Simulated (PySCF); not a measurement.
**Run report: C7H16O, NMR shielding calculation**

- system: C7H16O, SMILES CC[C@H](C)[C@H](C)OC
- method: GIAO PBE0/6-31G* NMR shielding, non-relativistic, gas phase (PySCF 2.14.0)

The geometry comes from this level: GFN2-xTB. Figures and captions count atoms from 1; the log counts them from 0 in places.

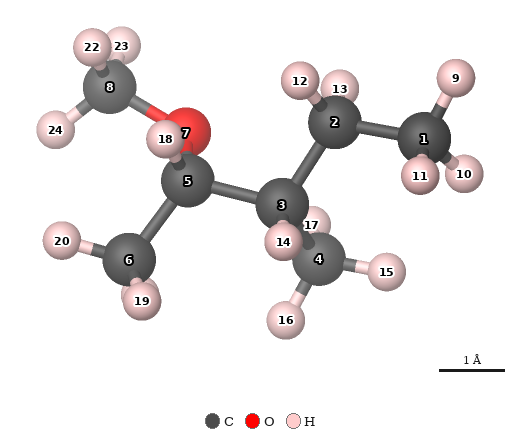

*The structure as given in the input (ball-and-stick view, seen at a tilt; atoms are numbered from 1 in the order of the input).*

Bond lengths as drawn: C–C 1.52 to 1.54 Å, C–H 1.09 to 1.11 Å and C–O 1.40 to 1.42 Å.

**Summary**

```json
{"quantity": "outcome", "value": "converged"}
{"quantity": "total energy", "value": "−351.164393 hartree"}
{"quantity": "HOMO", "value": "−6.98 eV"}
{"quantity": "LUMO", "value": "2.55 eV"}
{"quantity": "dipole moment", "value": "1.15 D"}
{"quantity": "isotropic shielding, C", "value": "116.0 to 184.9 ppm"}
{"quantity": "isotropic shielding, O", "value": "307.2 ppm"}
{"quantity": "isotropic shielding, H", "value": "28.6 to 31.7 ppm"}
{"quantity": "hardware", "value": "1 CPU thread, shared host"}
{"quantity": "wall time", "value": "22 s"}
{"quantity": "peak memory", "value": "0.85 GiB"}
```

**The input**
```
{"job": {"xc": "PBE0", "basis": "6-31G*", "kind": "nmr", "pop": false}, "charge": 0, "multiplicity": 1}
C      2.781567     0.481398    -1.086505
C      1.262444     0.361264    -1.066270
C      0.679672     0.202628     0.344029
C      1.036935    -1.153858     0.945334
C     -0.849194     0.397971     0.290959
C     -1.485448     0.415055     1.685400
O     -1.380433    -0.629319    -0.528079
C     -2.694835    -0.417172    -0.964223
H      3.126018     0.690043    -2.096933
H      3.256890    -0.437153    -0.753502
H      3.109206     1.292834    -0.439429
H      0.838407     1.261776    -1.518071
H      0.948188    -0.490460    -1.670245
H      1.087225     0.998074     0.978751
H      2.111078    -1.312927     0.916691
H      0.717088    -1.214334     1.981992
H      0.546913    -1.941100     0.379576
H     -1.051154     1.373333    -0.189417
H     -0.919295     1.070422     2.341522
H     -2.508516     0.780943     1.636689
H     -1.496669    -0.587485     2.103756
H     -2.804731     0.569695    -1.432626
H     -2.901245    -1.189776    -1.703480
H     -3.421848    -0.502086    -0.148365
```

The first line tells a small driver script what to run in PySCF; the rest is the geometry in Å.

Command:
```bash
OMP_NUM_THREADS=1 python <driver script> task.json out
```

**Log**
```
coarse grid: 18608 points
cycle   1  E = -351.1316990911  dE =  6.579e-01  |g| = 6.589e-01  |ddm| = 4.028e+00
cycle   2  E = -351.0705448673  dE =  6.115e-02  |g| = 8.708e-01  |ddm| = 1.582e+00
cycle   3  E = -351.2309623777  dE = -1.604e-01  |g| = 1.046e-01  |ddm| = 9.777e-01
cycle   4  E = -351.2329848558  dE = -2.022e-03  |g| = 3.175e-02  |ddm| = 1.046e-01
cycle   5  E = -351.2332111043  dE = -2.262e-04  |g| = 4.875e-03  |ddm| = 3.192e-02
cycle   6  E = -351.2332161742  dE = -5.070e-06  |g| = 1.467e-03  |ddm| = 6.360e-03
final grid: 175616 points
cycle   7  E = -351.1643513724  dE = -5.887e-05  |g| = 1.306e-02  |ddm| = 3.556e-02
cycle   8  E = -351.1643323105  dE =  1.906e-05  |g| = 1.646e-02  |ddm| = 2.606e-02
cycle   9  E = -351.1643924395  dE = -6.013e-05  |g| = 1.690e-03  |ddm| = 1.429e-02
cycle  10  E = -351.1643930293  dE = -5.898e-07  |g| = 2.317e-04  |ddm| = 1.802e-03
cycle  11  E = -351.1643930395  dE = -1.027e-08  |g| = 6.874e-05  |ddm| = 2.939e-04
cycle  12  E = -351.1643930406  dE = -1.013e-09  |g| = 2.752e-05  |ddm| = 9.267e-05
cycle  13  E = -351.1643930407  dE = -1.778e-10  |g| = 2.539e-06  |ddm| = 2.552e-05
```

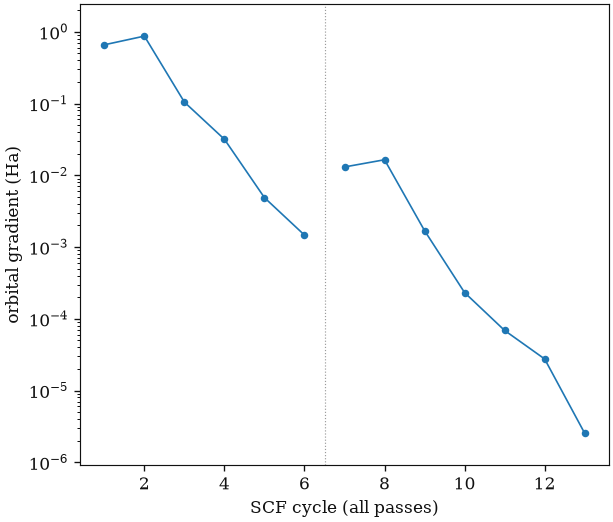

*Convergence of the self-consistent field: orbital gradient against the SCF cycle. The dotted line marks the change from a coarse to the final integration grid.*

The first 6 cycles use a coarse grid, the final grid takes over at cycle 7, and the field converges after 13 cycles in all.

```
converged SCF energy = -351.1643930407

GIAO shielding tensors (ppm)
atom      isotropic    diamagn.    paramagn.     s11        s22        s33       span
  0 C      181.907     246.702     -64.795    169.640    180.716    195.366     25.726
  1 C      166.029     245.706     -79.676    150.385    165.898    181.806     31.420
  2 C      152.736     241.249     -88.513    131.550    157.214    169.445     37.895
  3 C      184.879     249.832     -64.953    176.116    183.289    195.231     19.116
  4 C      116.038     240.357    -124.319     99.940    103.008    145.165     45.225
  5 C      178.069     251.242     -73.173    161.392    178.618    194.196     32.804
  6 O      307.166     393.806     -86.640    265.037    308.581    347.880     82.843
  7 C      140.370     243.546    -103.176    107.607    122.266    191.238     83.631
  8 H       31.300      29.163       2.137     26.570     28.843     38.486     11.917
  9 H       31.257      30.291       0.966     26.282     30.999     36.491     10.210
 10 H       31.718      30.056       1.662     27.513     29.957     37.684     10.171
 11 H       30.933      32.209      -1.276     25.061     32.095     35.644     10.584
 12 H       30.543      31.995      -1.452     25.505     32.156     33.968      8.463
 13 H       31.001      32.676      -1.674     27.326     30.683     34.994      7.668
 14 H       31.450      32.011      -0.561     25.777     31.505     37.068     11.292
 15 H       31.411      31.895      -0.484     26.183     30.724     37.325     11.143
 16 H       31.349      31.834      -0.486     26.830     30.822     36.393      9.563
 17 H       28.851      32.368      -3.518     26.649     29.049     30.853      4.204
 18 H       31.658      31.362       0.295     27.345     30.230     37.397     10.052
 19 H       30.804      31.216      -0.412     26.001     29.874     36.538     10.538
 20 H       31.287      31.747      -0.459     27.445     30.673     35.745      8.300
 21 H       29.357      29.468      -0.111     25.379     27.065     35.626     10.247
 22 H       28.631      29.253      -0.622     24.416     26.241     35.237     10.821
 23 H       28.771      29.306      -0.535     24.241     26.948     35.124     10.883
```

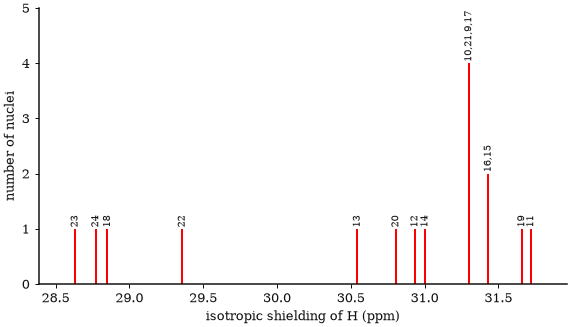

*Isotropic shieldings of the hydrogen nuclei in this fixed geometry, labelled by atom number; shielding grows to the right, so chemical shift grows to the left.*

The least shielded is H23 (28.6 ppm), the most shielded H11 (31.7 ppm).

Hardware: one thread of Arm Neoverse V1. The machine was shared with other jobs.
